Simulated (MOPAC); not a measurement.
# PM6 run of CH3ClSi (SMILES C[Si]Cl)

Aim: the vertical ionisation energy of CH3ClSi at PM6, from 2 runs. 

Program for the calculation: MOPAC 23.2.5.

5 further runs of the same task are left out: 5 set aside as unsound or not needed.

## (1) The structure to begin with

The species is CH3ClSi (6 atoms), meant as a singlet with charge 0. As SMILES, `C[Si]Cl`. The shape was relaxed beforehand at PM6.

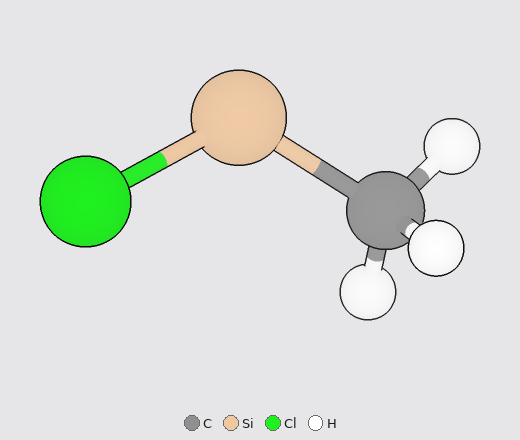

Viewed from a chosen angle; carbon grey, silicon light orange, chlorine green, hydrogen white.

## (2) Vibrational wavenumbers at PM6

Input file calc.mop:

```
PM6 THERMO FORCE AUX(PRECISION=6) THREADS=1
PM6 frequencies

C     -0.579235 1     0.492856 1    -0.180176 1
Si     0.320558 1    -0.610244 1     1.044886 1
Cl     1.996136 1    -1.711611 1     0.494768 1
H      0.038235 1     1.314917 1    -0.572031 1
H     -1.441536 1     0.950611 1     0.338659 1
H     -0.973936 1    -0.043391 1    -1.055839 1
```

Launch:

```
$ mopac calc.mop
```

calc.out (excerpt; [...] marks lines left out):

```text
MOPAC v23.2.5
PM6 CALCULATION RESULTS
[...]
           Empirical Formula: C H3 Si Cl  =     6 atoms
      MOLECULAR POINT GROUP   :   Cs
[...]
 DIPOLE           X         Y         Z       TOTAL
 POINT-CHG.    -0.404    -2.016     0.000     2.056
 HYBRID        -1.686     0.986     0.000     1.953
 SUM           -2.090    -1.030     0.000     2.330
          GRADIENT NORM =   0.03542
[...]
          ZERO POINT ENERGY      20.082 KCAL/MOL
[...]
 FREQUENCY            70.75         C 1 -- H 6         +32.9% (703.5%)      1.5%
[...]
 FREQUENCY            72.06         C 1 -- Si2         +27.9% (621.8%)      1.7%
[...]
 FREQUENCY          1213.05         C 1 -- H 6         +32.8% ( 53.7%)      0.0%
[...]
 FREQUENCY          2661.90         C 1 -- H 6         +49.3% ( 72.2%)     96.7%
[...]
 FREQUENCY          2665.14         C 1 -- H 5         +70.5% ( 86.2%)     99.5%
[...]
 FREQUENCY          2740.68         C 1 -- H 4         +36.1% ( 58.0%)     96.7%
[...]
   TEMP. (K)   PARTITION FUNCTION   H.O.F.    ENTHALPY  HEAT CAPACITY ENTROPY
                                   KCAL/MOL   CAL/MOLE    CAL/K/MOL  CAL/K/MOL
 298.00  VIB.     0.1669D+02                  1525.0745     9.0797    10.7117
         ROT.     0.5082D+05                   888.2803     2.9808    24.5143
         INT.     0.8484D+06                  2413.3548    12.0605    35.2260
         TRA.     0.6733D+27                  1480.4672     4.9680    38.9970
         TOT.                        3.582    3893.8220    17.0285    74.2230
 200.00  VIB.     0.6894D+01                   754.7462     6.5758     7.6103
         ROT.     0.2794D+05                   596.1613     2.9808    23.3256
[...]
           FORCE CONSTANT IN CARTESIAN COORDINATES (Millidynes/A)
    ATOM   CHEMICAL       X               Y               Z
   NUMBER   SYMBOL  FORCE CONSTANT  FORCE CONSTANT  FORCE CONSTANT
      1       C        5.422048        5.263682        5.101945
      2      Si        3.977318        1.104972        0.070106
      3      Cl        0.659574        1.198529        0.002310
      4       H        0.989728        1.152909        2.749495
      5       H        0.782445        3.630764        0.482077
      6       H        0.989982        1.153221        2.748929
[...]
 * JOB ENDED NORMALLY *
[...]
```

Run time: 0.16 s. Hardware: 1 thread of Arm Neoverse N1, shared host.

## (3) The doublet cation: the energy at PM6

Input file run.mop:

```
PM6 UHF 1SCF DOUBLET DISP CHARGE=1 AUX(PRECISION=6) T=10M THREADS=1
PM6 energy

C     -0.579235 +1     0.492856 +1    -0.180176 +1
Si     0.320558 +1    -0.610244 +1     1.044886 +1
Cl     1.996136 +1    -1.711611 +1     0.494768 +1
H      0.038235 +1     1.314917 +1    -0.572031 +1
H     -1.441536 +1     0.950611 +1     0.338659 +1
H     -0.973936 +1    -0.043391 +1    -1.055839 +1
```

Launch:

```
$ mopac run.mop
```

run.out (excerpt; [...] marks lines left out):

```text
MOPAC v23.2.5
PM6 CALCULATION RESULTS
[...]
           Empirical Formula: C H3 Si Cl  =     6 atoms
      MOLECULAR POINT GROUP   :   Cs
[...]
     SCF FIELD WAS ACHIEVED
[...]
                              SUM =        179.63301 KCAL/MOL = FINAL HEAT OF FORMATION
          TOTAL ENERGY            =       -482.63639 EV
          ELECTRONIC ENERGY       =      -1104.89131 EV
          CORE-CORE REPULSION     =        622.25491 EV
          COSMO AREA              =        111.42 SQUARE ANGSTROMS
          COSMO VOLUME            =         99.97 CUBIC ANGSTROMS
          IONIZATION POTENTIAL    =         13.399876 EV
          ALPHA SOMO LUMO (EV)    =        -13.400 -6.068
          BETA  SOMO LUMO (EV)    =        -16.198 -7.527
          NO. OF ALPHA ELECTRONS  =          9
          NO. OF BETA  ELECTRONS  =          8
          MOLECULAR WEIGHT        =         78.5732         POINT GROUP:  Cs
[...]
                             CARTESIAN COORDINATES
   1    C       -0.579235000     0.492856000    -0.180176000
   2   Si        0.320558000    -0.610244000     1.044886000
   3   Cl        1.996136000    -1.711611000     0.494768000
   4    H        0.038235000     1.314917000    -0.572031000
   5    H       -1.441536000     0.950611000     0.338659000
   6    H       -0.973936000    -0.043391000    -1.055839000
           Empirical Formula: C H3 Si Cl  =     6 atoms
      MOLECULAR POINT GROUP   :   Cs
[...]
              NET ATOMIC CHARGES AND DIPOLE CONTRIBUTIONS
  ATOM NO.   TYPE          CHARGE      No. of ELECS.   s-Pop       p-Pop       d-Pop
    1          C          -0.740001        4.7400     1.09702     3.64299
    2         Si           1.090873        2.9091     1.46486     1.04053     0.40374
    3         Cl          -0.054434        7.0544     1.99511     5.05740     0.00192
    4          H           0.237282        0.7627     0.76272
    5          H           0.228744        0.7713     0.77126
    6          H           0.237536        0.7625     0.76246
 DIPOLE           X         Y         Z       TOTAL
 POINT-CHG.    -3.740     2.250     1.847     4.739
 HYBRID        -0.451     0.341     0.015     0.565
 SUM           -4.190     2.591     1.862     5.267
[...]
                    (S**2)  =    0.757691
[...]
 * JOB ENDED NORMALLY *
[...]
```

Run time: 0.04 s. Hardware: 1 thread of Arm Neoverse N1, shared host.

## (4) Summary of results

Level: PM6.

| quantity | value |
| --- | --- |
| run 2, PM6: heat of formation | 3.6 kcal/mol |
| run 2, PM6: lowest harmonic wavenumber | 71 cm⁻¹ |
| run 2, PM6: highest harmonic wavenumber | 2741 cm⁻¹ |
| run 2, PM6: zero-point energy | 84.0 kJ/mol |
| doublet cation: total energy | -17.73656 Eh |
| doublet cation: HOMO energy (over α and β) | -13.40 eV |
| doublet cation: LUMO energy (over α and β) | -7.53 eV |
| doublet cation: heat of formation | 179.6 kcal/mol |
| doublet cation: ⟨S²⟩ | 0.758 |
| vertical ionisation energy (to the doublet cation) | 7.634 eV |

Removing an electron at fixed nuclei costs 7.63 eV (176 kcal/mol). All 12 modes (run 2, PM6) are real, so the shape is a minimum at this level.
